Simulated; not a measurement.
# Ta3Cd: one candidate structure

Aim: relax Ta3Cd from this start, Ni3Sn (D0_19) type (P6_3/mmc, No. 194), and see where it ends.

Program: an electronic-structure code. Level of theory: DFT PBE, scalar-relativistic, plane waves, PAW. These are calculated values, not measurements.

### 1 The system as given

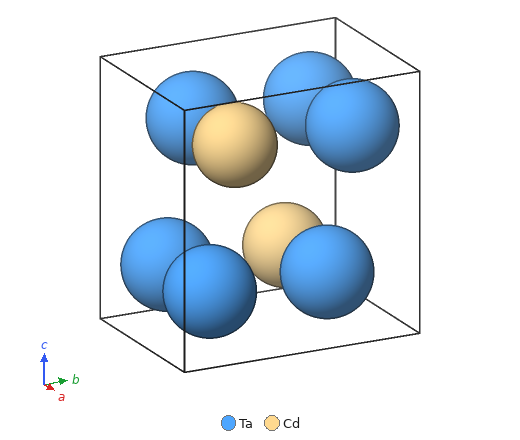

The starting structure, seen slightly off an axis (tantalum blue, cadmium orange).

Structure file:

```cif
data_structure
_symmetry_space_group_name_H-M 'P 1'
_symmetry_Int_Tables_number 1
_cell_length_a 5.9968
_cell_length_b 5.9968
_cell_length_c 4.8134
_cell_angle_alpha 90.000
_cell_angle_beta 90.000
_cell_angle_gamma 120.000
_cell_volume 149.91
loop_
_atom_site_label
_atom_site_type_symbol
_atom_site_fract_x
_atom_site_fract_y
_atom_site_fract_z
_atom_site_occupancy
Ta1 Ta 0.83300 0.66600 0.25000 1
Ta2 Ta 0.16700 0.83300 0.75000 1
Ta3 Ta 0.33400 0.16700 0.25000 1
Ta4 Ta 0.16700 0.33400 0.75000 1
Ta5 Ta 0.83300 0.16700 0.25000 1
Ta6 Ta 0.66600 0.83300 0.75000 1
Cd1 Cd 0.33333 0.66667 0.25000 1
Cd2 Cd 0.66667 0.33333 0.75000 1
```

### 2 Probe: one point at the start

input.yaml

```yaml
crystal:
  lattice:
    - [5.9968226717, 0.0, 0.0]
    - [-2.9984113359, 5.1934007757, 0.0]
    - [0.0, 0.0, 4.8133754577]
  atoms:
    - { symbol: Ta, position: [0.833, 0.666, 0.25] }
    - { symbol: Ta, position: [0.167, 0.833, 0.75] }
    - { symbol: Ta, position: [0.334, 0.167, 0.25] }
    - { symbol: Ta, position: [0.167, 0.334, 0.75] }
    - { symbol: Ta, position: [0.833, 0.167, 0.25] }
    - { symbol: Ta, position: [0.666, 0.833, 0.75] }
    - { symbol: Cd, position: [0.3333333333, 0.6666666667, 0.25] }
    - { symbol: Cd, position: [0.6666666667, 0.3333333333, 0.75] }
basis:
  ecutwfc: 420
kpoints:
  mp_grid: { grid: [6, 6, 4] }
hamiltonian:
  xc: pbe
scf:
  occupations: { method: gaussian, width: 0.1 }
  lower_state_search: "off"
output:
  forces: true
  stress: true
  eigenvalues: true
```

The run is started by

```bash
dft run input.yaml --threads 1 --pin off --max-ram 2560MiB --backend cpu --events-out ev --progress --plain --runs-dir out
```

The log of the run, cut to the lines that bear on the results:

```text
[...]
SCF converged after 7 iterations
Free energy (F): -76099.911905 eV
[...]
E sigma→0 (E₀):  -76099.876553 eV
Entropy (-TS):   -0.070703 eV (-8.838 meV/atom)
Fermi energy:    17.993543 eV
[...]
--- Forces (eV/Å), atoms counted from 1 ---
  atom   1  Ta    -0.00000000     0.73742647     0.00000000
  atom   2  Ta    -0.63863006     0.36871324     0.00000000
  atom   3  Ta    -0.63863006    -0.36871324     0.00000000
  atom   4  Ta     0.00000000    -0.73742647     0.00000000
  atom   5  Ta     0.63863006    -0.36871324     0.00000000
  atom   6  Ta     0.63863006     0.36871324     0.00000000
  atom   7  Cd    -0.00000000     0.00000000     0.00000000
  atom   8  Cd     0.00000000    -0.00000000     0.00000000
[...]
--- Stress (GPa, compression-positive) ---
       -1.605900       0.000000       0.000000
        0.000000      -1.605900       0.000000
        0.000000       0.000000       0.571295
  P = ⅓ Tr σ = -0.8802 GPa (-8.802 kbar)
--- Band table (eV; the first three rows and the last of 21) ---
[...]
```

Wall time 11 s (1 thread of Intel Xeon Platinum 8488C (Sapphire Rapids), shared host); peak memory 0.55 GiB.

From the probe: pressure -0.9 GPa, largest force 0.74 eV/Å, gap on this mesh none (metal). Stress or forces are large, so a loose relaxation on a coarse mesh comes first.

(Continued in part 2 of 4.)
